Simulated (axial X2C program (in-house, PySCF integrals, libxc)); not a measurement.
# RuO⁺: bond curves with and without spin–orbit coupling

Aim: find the lowest determinant of RuO⁺, scan the bond at several levels and fit the constants, once spin-free and once with spin–orbit coupling.

The runs use an in-house X2C program for linear molecules on PySCF integrals; all-electron X2C, Ru dyall-cv3z, O dyall-av3z.

All values are calculated.

### 1 Set-up

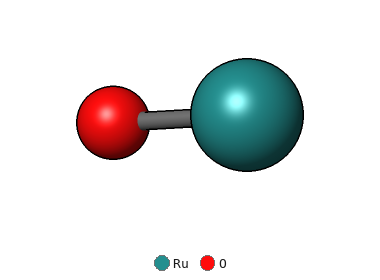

The two atoms at 1.710 Å (ruthenium teal, oxygen red).

The input, task.json:

```json
{
 "zs": [
  44,
  8
 ],
 "q": 1,
 "bas": [
  "dyall-cv3z",
  "dyall-av3z"
 ],
 "levels": [
  "PBE0",
  "HF",
  "r2SCAN"
 ],
 "cc": true,
 "r0": 1.71,
 "thr": -2.0,
 "nmax": 90,
 "npts": 10,
 "nst": 2,
 "ntry": 6
}
```

Keys: zs atomic numbers; q charge; bas basis sets; levels methods (HF also brings MP2); cc coupled cluster on or off; r0 starting distance in Å; thr threshold in hartree for freezing inner shells (an s shell follows its p shell); nmax most natural virtual spinors; npts points asked for on the curve; nst determinants followed; ntry starts of the search.

Command:

```
> python so2c.py task.json out
```

Spin-free means the one-electron spin-free X2C Hamiltonian; two-component (2c) means X2C with spin–orbit coupling and atomic mean-field two-electron Coulomb and Gaunt terms. Basis: Ru dyall-cv3z contracted to [12s12p8d5f3g], O dyall-av3z contracted to [7s6p3d2f]; Gaussian nuclei, density fitting. Masses: Ru 101.904 u, O 15.995 u.

Notation: σ, π±, δ± give the projection m of an orbital's angular momentum (0, ±1, ±2), α and β its spin, Λ and M_S the sums; ω is the projection of a spinor's total angular momentum and Ω the sum. Logs are in hartree.

The results follow Hamiltonian by Hamiltonian and level by level.

### 2 State search with PBE0

PBE0 moves the distance from 1.710 Å to 1.657 Å and compares determinants there.

Spin-free determinants:

| ΔE (eV) | state | open shells |
| --- | --- | --- |
| 0.00 | M_S = 3/2, Λ = 2 | beyond closed shells: π+α, π-α, δ+α, δ+β, δ-α |
| 0.26 | M_S = 1/2, Λ = 1 | beyond closed shells: π+α |
| 0.28 | M_S = 5/2, Λ = 0 | beyond closed shells: σα, π+α, π-α, δ+α, δ-α |
| 0.65 | M_S = 3/2, Λ = 1 | beyond closed shells: σα, π-α, δ+α, δ+β, δ-α |
| 0.65 | M_S = 3/2, Λ = 3 | beyond closed shells: σα, π+α, δ+α, δ+β, δ-α |
| 1.08 | M_S = 1/2, Λ = 2 | beyond closed shells: π+β, π-α, δ+α, δ+β, δ-α |
| 1.35 | M_S = 1/2, Λ = 1 | beyond closed shells: σβ, π-α, δ+α, δ+β, δ-α |

Two-component determinants:

| ΔE (eV) | state | open shells |
| --- | --- | --- |
| 0.00 | Ω = 7/2 | excess of +ω over −ω: ω = -1/2, ω = 3/2, ω = 5/2 |
| 0.20 | Ω = 1/2 | excess of +ω over −ω: ω = 1/2 |
| 0.38 | Ω = 5/2 | excess of +ω over −ω: ω = 5/2 |
| 0.44 | Ω = 3/2 | excess of +ω over −ω: ω = 3/2 |
| 0.55 | Ω = 3/2 | excess of +ω over −ω: ω = 1/2, ω = -3/2, ω = 5/2 |
| 0.69 | Ω = 9/2 | excess of +ω over −ω: ω = 1/2, ω = 3/2, ω = 5/2 |
| 0.84 | Ω = 3/2 | excess of +ω over −ω: ω = 3/2 |

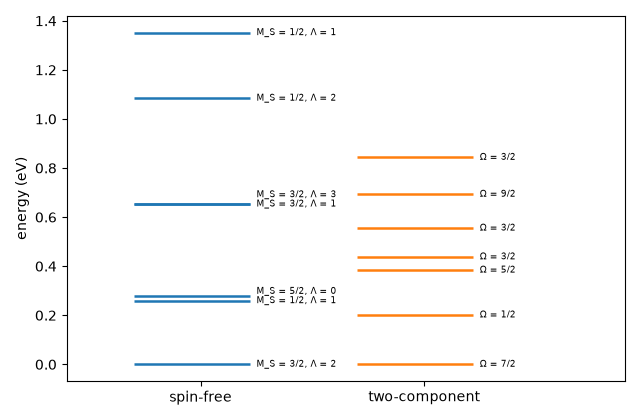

The determinants found, each set from its own lowest.

### 3 PBE0, spin-free

State followed: M_S = 3/2, Λ = 2 (beyond closed shells: π+α, π-α, δ+α, δ+β, δ-α). The scan is laid around 1.657 Å, a first estimate of the minimum, and this SCF restarts from the orbitals of the search.

The SCF at the reference distance of 1.657 Å:

```text
spin-free X2C-1e  PBE0
basis functions 204  fitting functions 954  grid points 5076
iter        total energy     max residual
   1      -4604.983344736     2.14e-05
   2      -4604.983344736     2.99e-05
   3      -4604.983344746     1.64e-05
   4      -4604.983344750     3.93e-06
   5      -4604.983344752     1.34e-06
   6      -4604.983344753     7.64e-07
converged
one-electron -6558.01598930  Coulomb 1983.36980571  exact exchange -35.09539162  xc functional -107.65599902  nuclear repulsion 112.41422948
```

Along the bond, energies from the lowest point:

```
R (Å)  E (eV)  μ (D)  HOMO (eV)  LUMO (eV)  iterations
1.442  1.8063  -2.62     -13.24     -10.69          13
1.508  0.7546  -2.92     -13.64     -10.70          13
1.558  0.3003  -3.11     -13.90     -10.73          14
1.607  0.0651  -3.26     -14.15     -10.84          14
1.657  0.0000  -3.39     -14.37     -10.96           6
1.715  0.0863  -3.49     -14.51     -11.09          15
1.773  0.2996  -3.56     -14.50     -11.22          16
1.848  0.6975  -3.58     -14.48     -11.37          17
1.939  1.2869  -3.51     -14.41     -11.50          21
2.071  2.1772  -3.14     -14.21     -11.48          30
```

Dipoles are positive if O is the positive end and refer to the centre of mass.

Outer orbitals at the reference distance:

```json
{"symmetry": "σα", "occupied": "yes", "ε (eV)": "-33.81", "atomic character": "69% O s, 13% Ru d, 7% Ru p"}
{"symmetry": "σβ", "occupied": "yes", "ε (eV)": "-32.20", "atomic character": "67% O s, 14% Ru d, 8% Ru p"}
{"symmetry": "π-α", "occupied": "yes", "ε (eV)": "-19.35", "atomic character": "50% O p, 45% Ru d"}
{"symmetry": "π+α", "occupied": "yes", "ε (eV)": "-19.35", "atomic character": "50% O p, 45% Ru d"}
{"symmetry": "σα", "occupied": "yes", "ε (eV)": "-18.85", "atomic character": "55% O p, 36% Ru d, 6% O s"}
{"symmetry": "σβ", "occupied": "yes", "ε (eV)": "-18.17", "atomic character": "60% O p, 30% Ru d, 6% O s"}
{"symmetry": "π+β", "occupied": "yes", "ε (eV)": "-16.89", "atomic character": "51% O p, 43% Ru d, 2% Ru f"}
{"symmetry": "π-β", "occupied": "yes", "ε (eV)": "-16.84", "atomic character": "53% O p, 41% Ru d, 2% Ru f"}
{"symmetry": "δ+α", "occupied": "yes", "ε (eV)": "-16.12", "atomic character": "99% Ru d"}
{"symmetry": "δ-α", "occupied": "yes", "ε (eV)": "-16.12", "atomic character": "99% Ru d"}
{"symmetry": "δ+β", "occupied": "yes", "ε (eV)": "-14.50", "atomic character": "99% Ru d"}
{"symmetry": "π-α", "occupied": "yes", "ε (eV)": "-14.37", "atomic character": "50% Ru d, 37% O p, 5% Ru p"}
{"symmetry": "π+α", "occupied": "yes", "ε (eV)": "-14.37", "atomic character": "50% Ru d, 37% O p, 5% Ru p"}
{"symmetry": "σα", "occupied": "no", "ε (eV)": "-10.96", "atomic character": "40% Ru s, 29% Ru d, 24% O p"}
{"symmetry": "δ-β", "occupied": "no", "ε (eV)": "-10.73", "atomic character": "98% Ru d"}
{"symmetry": "σβ", "occupied": "no", "ε (eV)": "-10.07", "atomic character": "40% Ru s, 32% Ru d, 22% O p"}
{"symmetry": "π+β", "occupied": "no", "ε (eV)": "-9.42", "atomic character": "51% Ru d, 32% O p, 9% Ru p"}
```

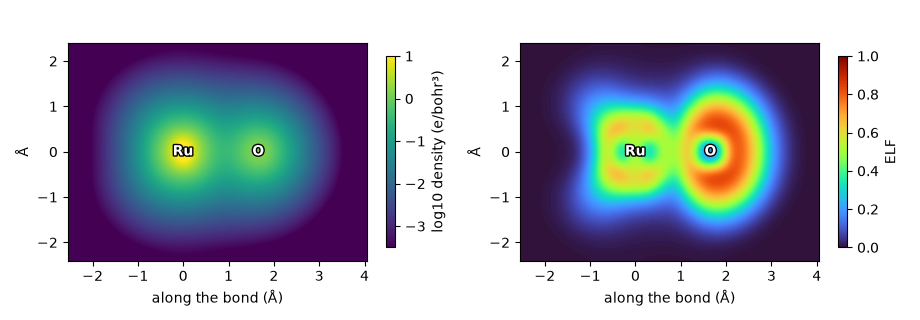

PBE0 fields in a plane through the axis, from a grid of 0.3 Å; Ru lies at z = 0 and O at z = 1.657 Å; the ELF is damped to zero where the density is low.

Re = 1.655 Å, ωe = 1022 cm⁻¹, ωexe = 4.25 cm⁻¹, Be = 0.4453 cm⁻¹, De = 3.54 eV, μ = -3.38 D.

### 4 HF, spin-free

Output at 1.657 Å:

```text
spin-free X2C-1e  HF
basis functions 204  fitting functions 954  grid points 5076
iter        total energy     max residual
   1      -4602.613520598     2.89e-01
   2      -4602.642354571     1.43e-02
   3      -4602.641645890     1.99e-02
   4      -4602.647042690     4.96e-03
   5      -4602.647567405     2.48e-03
   6      -4602.647842436     2.35e-03
   7      -4602.648113919     2.21e-03
   8      -4602.648556609     2.23e-03
   9      -4602.649737742     1.69e-03
  10      -4602.650225456     1.30e-03
  11      -4602.650422519     1.21e-03
  12      -4602.650570461     8.86e-04
  13      -4602.650581218     1.13e-03
  14      -4602.650517987     1.14e-03
  15      -4602.650465639     7.55e-04
  16      -4602.650403949     2.43e-04
  17      -4602.650407536     1.71e-04
  18      -4602.650408286     3.20e-05
  19      -4602.650408279     1.66e-05
  20      -4602.650408297     4.94e-06
  21      -4602.650408298     1.10e-06
converged
one-electron -6557.16159905  Coulomb 1982.61789272  exact exchange -140.52093144  xc functional 0.00000000  nuclear repulsion 112.41422948
```

No constants are quoted: the dipole of the solution doesn't run smoothly along the scan, a sign that its character may change, so the fit is set aside.

### 5 r2SCAN, spin-free

The SCF at the reference distance of 1.657 Å:

```text
spin-free X2C-1e  r2SCAN
basis functions 204  fitting functions 954  grid points 5076
iter        total energy     max residual
   1      -4605.354562644     1.21e-01
   2      -4605.356494994     5.03e-03
   3      -4605.348872936     2.49e-02
   4      -4605.356759235     1.79e-03
   5      -4605.356800359     2.72e-04
   6      -4605.356801409     2.09e-04
   7      -4605.356801950     5.59e-05
   8      -4605.356801999     2.69e-05
   9      -4605.356802015     4.14e-06
  10      -4605.356802015     4.02e-06
converged
one-electron -6558.10881819  Coulomb 1983.47749186  exact exchange 0.00000000  xc functional -143.13970516  nuclear repulsion 112.41422948
```

Re = 1.668 Å, ωe = 995 cm⁻¹, ωexe = 4.22 cm⁻¹, Be = 0.4382 cm⁻¹, De = 3.84 eV, μ = -3.26 D.

### 6 Correlated methods, spin-free

Correlated methods: 13 electrons correlated (frozen shells, counted by type: Ru 4 s, 3 p, 1 d; O 1 s), 291 virtual spinors in MP2, 90 natural virtuals in coupled cluster.

Output of the correlated part at 1.657 Å:

```text
correlated 13  virtual 291  natural virtual 90  E(MP2) -0.476678527  MP2 remainder -0.031399414
iter   CCSD correlation   residual
   1     -0.405369641   2.28e-01
   2     -0.427356429   1.28e-01
   3     -0.435542334   4.64e-02
   4     -0.437775125   2.48e-02
   5     -0.438861630   1.25e-02
   6     -0.438974410   4.51e-03
   7     -0.439051185   1.87e-03
   8     -0.439095407   7.39e-04
   9     -0.439080809   3.64e-04
  10     -0.439093128   1.72e-04
  11     -0.439085936   7.32e-05
  12     -0.439087380   2.80e-05
  13     -0.439086980   1.40e-05
  14     -0.439087168   7.56e-06
  15     -0.439087256   3.53e-06
  16     -0.439087232   1.65e-06
  17     -0.439087185   7.41e-07
  18     -0.439087185   3.80e-07
(T) -0.022825183  T1 0.0715  D1 0.1570  max T2 0.105
```

T1 in the output is the amplitude norm over the root of the electron number; divide by √2 for the Lee–Taylor value.

MP2: No constants are quoted: the dipole of the HF reference doesn't run smoothly along the scan, a sign that its character may change, so the fit is set aside.

CCSD: No constants are quoted: the dipole of the HF reference doesn't run smoothly along the scan, a sign that its character may change, so the fit is set aside.

CCSD(T): No constants are quoted: the dipole of the HF reference doesn't run smoothly along the scan, a sign that its character may change, so the fit is set aside.

### 7 A higher determinant, spin-free

State: M_S = 1/2, Λ = 1 (beyond closed shells: π+α).

Output at the reference distance:

```text
spin-free X2C-1e  PBE0
basis functions 204  fitting functions 954  grid points 5076
iter        total energy     max residual
   1      -4604.973821417     7.34e-06
   2      -4604.973821406     2.78e-05
   3      -4604.973821417     1.45e-06
   4      -4604.973821417     7.65e-07
converged
one-electron -6558.01455791  Coulomb 1983.29581965  exact exchange -35.06232263  xc functional -107.60699001  nuclear repulsion 112.41422948
```

| R (Å) | E above the lowest PBE0 point (eV) |
| --- | --- |
| 1.442 | 1.007 |
| 1.508 | 0.331 |
| 1.558 | 0.126 |
| 1.607 | 0.118 |
| 1.657 | 0.259 |
| 1.715 | 0.564 |
| 1.773 | 0.973 |
| 1.848 | 1.515 |
| 1.939 | 2.083 |

No constants are quoted: the points don't follow one smooth fit.

### 8 The spin-free curves together

Energy (eV) of the followed determinant, spin-free, from each level's lowest point:

```
R (Å)   PBE0  HF (dipole not smooth)  MP2 (HF's dipole not smooth)  CCSD (HF's dipole not smooth)  CCSD(T) (HF's dipole not smooth)  r2SCAN
1.442  1.806                   1.771                         1.585                            n/a                               n/a   1.978
1.508  0.755                   0.796                         0.449                          0.811                             0.880   0.869
1.558  0.300                   0.398                         0.035                          0.336                             0.378   0.374
1.607  0.065                   0.145                         0.761                          0.157                             0.208   0.101
1.657  0.000                   0.168                         0.000                          0.000                             0.000   0.000
1.715  0.086                   0.179                         0.656                          0.089                             0.096   0.048
1.773  0.300                   0.214                         1.338                          0.307                             0.312   0.226
1.848  0.697                   0.274                         2.006                          0.704                             0.702   0.584
1.939  1.287                   0.000                         2.589                            n/a                               n/a   1.137
2.071  2.177                   0.478                         3.259                            n/a                               n/a   2.026
```

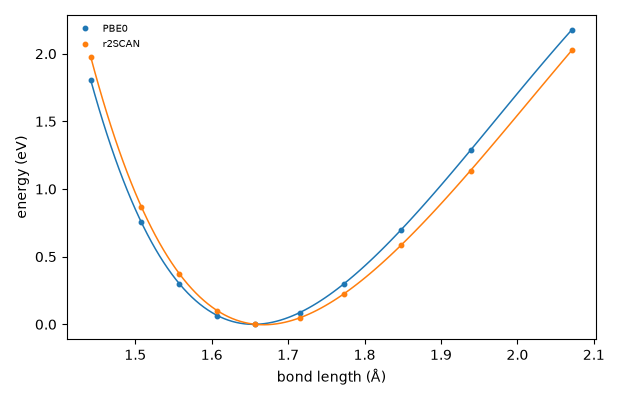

Curves of the followed state, spin-free, each from its own lowest point. Left out: HF, MP2, CCSD, CCSD(T).

(Continued in part 2 of 2.)

Cost: 13 timed runs behind this (inputs of 2 atoms) took 5.6 to 53 s of wall time each (median 14 s), on one thread of Arm Neoverse V1. The hosts were shared, so the times are rough.
